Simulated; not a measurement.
**C2H6BN: rigid torsion scan in Python**

A script is to give a rigid torsion scan; the system is C2H6BN.

Computed with the Python package of the program. Level of theory: r2SCAN0/def2-SVP.

## Step 1: Starting point

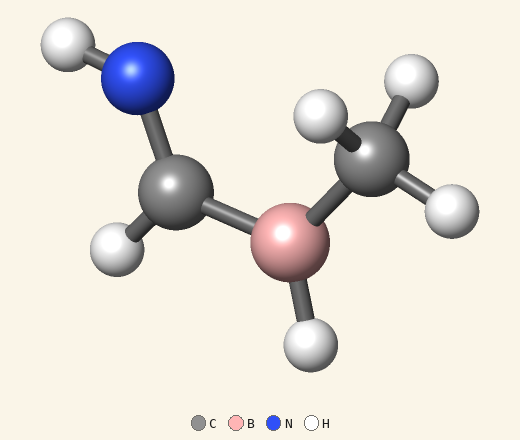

The structure that the script starts from, seen from a chosen angle (carbon grey, boron pink, nitrogen blue, hydrogen white).

No structure file is read: the coordinates are typed or built in the script.

## Step 2: The code

The input, run_torsion.py:

```python
"""Energy of C2H6BN as one group turns about a bond."""

from dataclasses import dataclass

import dft as az
from ase import Atoms


@dataclass(frozen=True)
class Options:
    basis_set: str = "def2-SVP"
    functional: str = "r2scan0"
    fmax: float = 0.02


cfg = Options()

atoms = Atoms(["C", "B", "C", "N", "H", "H", "H", "H", "H", "H"], positions=[
    [-1.2878, 0.4402, -0.3767],
    [-0.2772, -0.6988, -0.335],
    [1.1062, -0.4884, 0.2958],
    [1.5422, 0.6551, 0.8057],
    [-2.2616, 0.1214, -0.9001],
    [-1.5758, 0.8346, 0.641],
    [-0.8916, 1.3383, -0.9613],
    [-0.5144, -1.7334, -0.7944],
    [1.8437, -1.302, 0.3715],
    [2.3995, 0.7817, 1.2564],
])

# relax first, so that the scan starts from a minimum
first = (
    az.Crystal.molecule_from_ase(atoms).calculation()
    .basis(gaussian=cfg.basis_set)
    .functional(cfg.functional)
    .relax(force_tolerance=cfg.fmax, max_steps=80)
)
atoms.positions = first.run(threads=1).report["positions_ang"]

start = atoms.get_dihedral(0, 1, 2, 3)
energies = {}
for turn in range(0, 360, 30):
    turned = atoms.copy()
    turned.set_dihedral(0, 1, 2, 3, start + turn, indices=[2, 3, 8, 9])
    setup = az.Crystal.molecule_from_ase(turned).calculation()
    setup = setup.basis(gaussian=cfg.basis_set)
    setup = setup.functional(cfg.functional)
    energies[round((start + turn) % 360)] = setup.run(threads=1).report["free_energy_ev"]
floor = min(energies.values())
print("dihedral C0-B1-C2-N3 (deg)   E - E(min) (eV)")
for angle, e in sorted(energies.items()):
    print(f"{angle:8d} {(e - floor):14.3f}  " + "#" * int(30 * (e - floor) / max(max(energies.values()) - floor, 1e-9)))
```

## Step 3: The input behind the calls

The package turns the script's settings into the engine's input (first run):

```yaml
crystal:
  periodic: [false, false, false]
  atoms:
    - { symbol: C, position_ang: [-1.2878, 0.4402, -0.3767] }
    - { symbol: B, position_ang: [-0.2772, -0.6988, -0.335] }
    - { symbol: C, position_ang: [1.1062, -0.4884, 0.2958] }
    - { symbol: "N", position_ang: [1.5422, 0.6551, 0.8057] }
    - { symbol: H, position_ang: [-2.2616, 0.1214, -0.9001] }
    - { symbol: H, position_ang: [-1.5758, 0.8346, 0.641] }
    - { symbol: H, position_ang: [-0.8916, 1.3383, -0.9613] }
    - { symbol: H, position_ang: [-0.5144, -1.7334, -0.7944] }
    - { symbol: H, position_ang: [1.8437, -1.302, 0.3715] }
    - { symbol: H, position_ang: [2.3995, 0.7817, 1.2564] }
basis:
  gaussian:
    orbitals: def2-SVP
hamiltonian:
  xc: r2scan0
relax:
  f_tol: 0.02
  max_steps: 80
```

## Step 4: Running it

Started as:

```bash
$ python run_torsion.py
```

The log of the run:

```text
dihedral C0-B1-C2-N3 (deg)   E - E(min) (eV)
      29          0.051  #############
      59          0.075  ####################
      89          0.082  ######################
     119          0.071  ###################
     149          0.053  ##############
     179          0.053  ##############
     209          0.086  #######################
     239          0.111  ##############################
     269          0.087  #######################
     299          0.032  ########
     329          0.000
     359          0.022  #####
```

It took 2.5 min on 1 thread of Arm Neoverse V2, shared host; peak memory 0.25 GiB.

## Step 5: The relaxation of run 0, step by step

Relaxation path:

```csv
step,E - E(step 1) (eV),largest force component (eV/Å)
1,0.0000,4.8753
2,-0.4741,1.4337
3,-0.4492,1.6426
4,-0.5692,0.3869
5,-0.5762,0.0654
6,-0.5773,0.0405
7,-0.5730,0.5939
8,-0.5788,0.0246
9,-0.5805,0.2554
10,-0.5817,0.2758
11,-0.5841,0.4584
12,-0.5857,0.3285
13,-0.5808,0.4993
14,-0.5905,0.1590
15,-0.5922,0.1103
16,-0.5932,0.1983
17,-0.5947,0.3582
18,-0.6059,0.1722
19,-0.6044,0.4624
20,-0.6099,0.1486
21,-0.6127,0.2148
22,-0.6037,0.4330
23,-0.6171,0.0744
24,-0.6175,0.0409
25,-0.6178,0.0609
26,-0.6180,0.0402
27,-0.6179,0.0401
28,-0.6181,0.0201
29,-0.6181,0.0240
30,-0.6182,0.0100
```

Step 1 is the start. Steps 3, 7, 13, 19, 22, 27 were tried and not accepted.

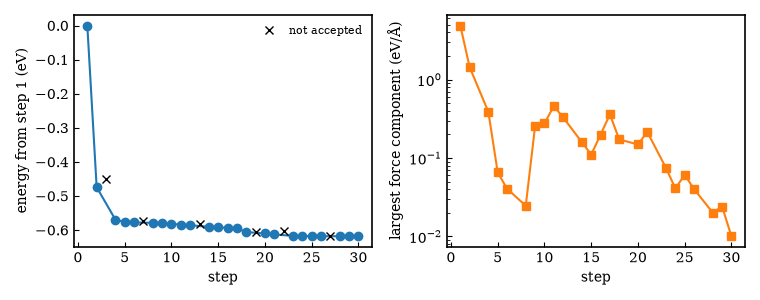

Energy and largest force along the relaxation.

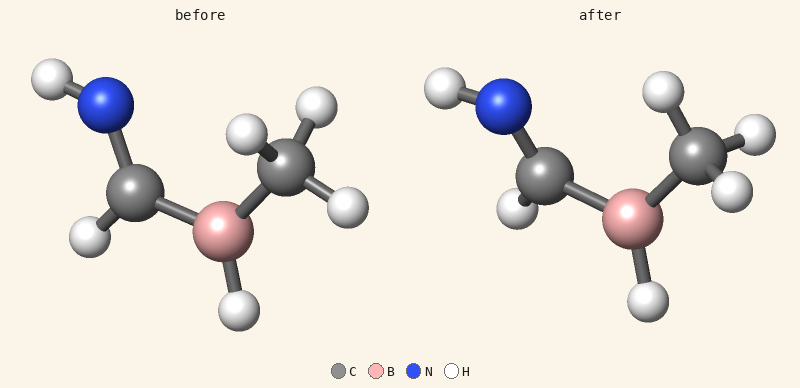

Before and after, at one scale.

Before: Bond lengths: C1–B2 1.523 Å, B2–C3 1.535 Å, C3–N4 1.326 Å, C1–H5 1.151 Å, C1–H6 1.129 Å, C1–H7 1.143 Å, B2–H8 1.157 Å, C3–H9 1.101 Å, N4–H10 0.977 Å. Angles: C1–B2–C3 120.4°, C1–B2–H8 121.5°, C3–B2–H8 118.1°, B2–C1–H5 111.5°, B2–C1–H6 113.9°, B2–C1–H7 111.8°, H5–C1–H6 106.9°, H5–C1–H7 106.2°, H6–C1–H7 106.0°, B2–C3–N4 124.9°, B2–C3–H9 122.1°, N4–C3–H9 113.0°, C3–N4–H10 125.3°.

After: Bond lengths: C1–B2 1.549 Å, B2–C3 1.579 Å, C3–N4 1.275 Å, C1–H5 1.095 Å, C1–H6 1.105 Å, C1–H7 1.096 Å, B2–H8 1.209 Å, C3–H9 1.106 Å, N4–H10 1.023 Å. Angles: C1–B2–C3 120.4°, C1–B2–H8 121.7°, C3–B2–H8 117.9°, B2–C1–H5 114.5°, B2–C1–H6 105.5°, B2–C1–H7 112.2°, H5–C1–H6 105.9°, H5–C1–H7 111.3°, H6–C1–H7 106.8°, B2–C3–N4 118.4°, B2–C3–H9 120.2°, N4–C3–H9 121.3°, C3–N4–H10 111.0°.

Run 0 is this relaxation; the runs after it count from 1.

## Step 6: The engine's runs

From the records of these 12 runs:

```csv
run,turn (°),energy from run 1 (eV),SCF cycles,CPU time (s)
1,0,0.0000,17,3.3
2,30,0.0217,17,3.2
3,60,0.0508,17,3.2
4,90,0.0751,17,3.2
5,120,0.0825,17,3.2
6,150,0.0712,17,3.1
7,180,0.0530,17,3.1
8,210,0.0531,17,3.1
9,240,0.0864,17,3.2
10,270,0.1110,17,3.1
11,300,0.0869,17,3.1
12,330,0.0317,17,3.1
```

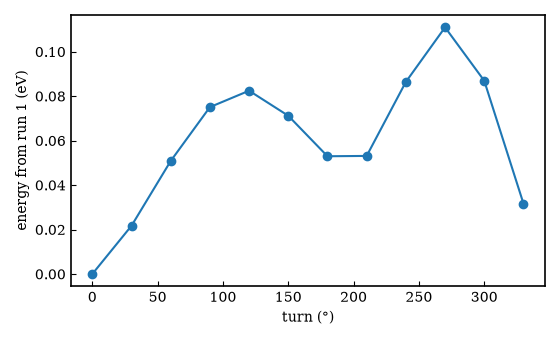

Energy against turn; lines join the points.

## Step 7: Summary of results

| quantity | value |
| --- | --- |
| runs compared | 12 |
| range of energy | 0.111 eV |
| lowest point, turn (°) | 0 |

**Reading.** The lowest point is at 329° and the highest at 239°, 0.111 eV (10.7 kJ/mol) above it, with the rest of the molecule held. Run 0: After 23 moves the largest shift is 0.719 Å, of atom 7 (H). The scan is rigid and the energies are electronic, in a modest basis. With rigid groups the curve can differ much from the relaxed path, the start wasn't checked as a minimum of this torsion, and equivalent turns needn't return to the same energy.
